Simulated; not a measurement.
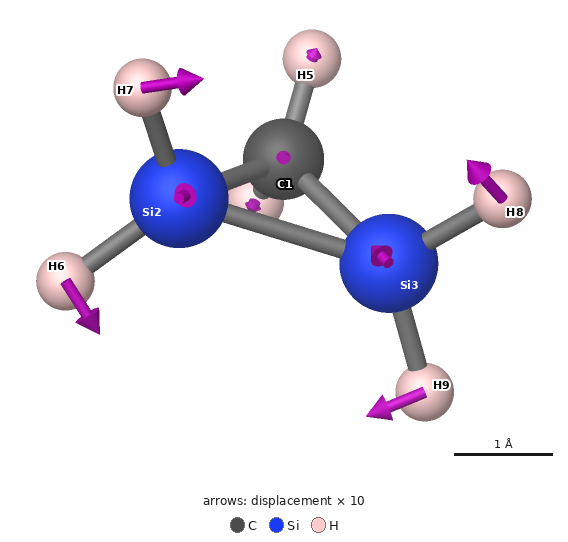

A relaxation of CH6Si2. The starting structure is drawn; purple arrows show the displacements, 10 times their true length. The two geometries are superimposed by the best rigid fit.

Style: ball-and-stick. Shown from a free direction.

Computed with RKS PBE0-D4/def2-TZVP.

Input file:
```yaml
crystal:
  periodic: [false, false, false]
  atoms:
    - {symbol: C, position_ang: [-0.728670, 0.037020, -0.650300]}
    - {symbol: Si, position_ang: [0.916850, 0.878000, -0.122300]}
    - {symbol: Si, position_ang: [-0.068810, -0.923000, 0.878440]}
    - {symbol: H, position_ang: [-1.644090, 0.603340, -0.532620]}
    - {symbol: H, position_ang: [-0.745540, -0.481450, -1.600840]}
    - {symbol: H, position_ang: [0.804780, 2.248030, 0.373190]}
    - {symbol: H, position_ang: [2.019180, 0.782010, -1.076240]}
    - {symbol: H, position_ang: [0.329210, -2.308240, 0.642340]}
    - {symbol: H, position_ang: [-0.882910, -0.835720, 2.088320]}
basis:
  gaussian: {orbitals: def2-TZVP}
hamiltonian: {xc: pbe0, dispersion: d4}
relax: {f_tol: 0.005, max_steps: 200}
```

Run as
```bash
dft run in.yaml --threads 2 --pin off --events-out ev --progress --plain --max-ram 4352MiB
```

Q: What did the optimiser do to the structure, and how much energy did it gain?

A: Over 3 geometry steps the energy falls by 0.057 eV. Largest force component: 0.77 eV/Å at the start, 0.002 eV/Å at the end. The largest moves after the best rigid fit, 0.069 Å, are those of H7 and H8. By element the largest moves are H 0.069 Å, Si 0.034 Å, C 0.011 Å. Some distances before and after: Si2–Si3 2.284 → 2.247 Å, C1–Si2 1.922 → 1.897 Å, Si2–H6 1.461 → 1.482 Å, C1–H4 1.083 → 1.088 Å. Bond angles that change, for instance: H8–Si3–H9 110.0° → 113.1°, Si2–Si3–H8 124.0° → 121.9°.

Timing: the PBE0-D4/def2-TZVP relaxation behind this (9 atoms in its input) took 13 s of wall time on 2 threads of Arm Neoverse V1. The host was shared, so the time is rough. The program was a development build.
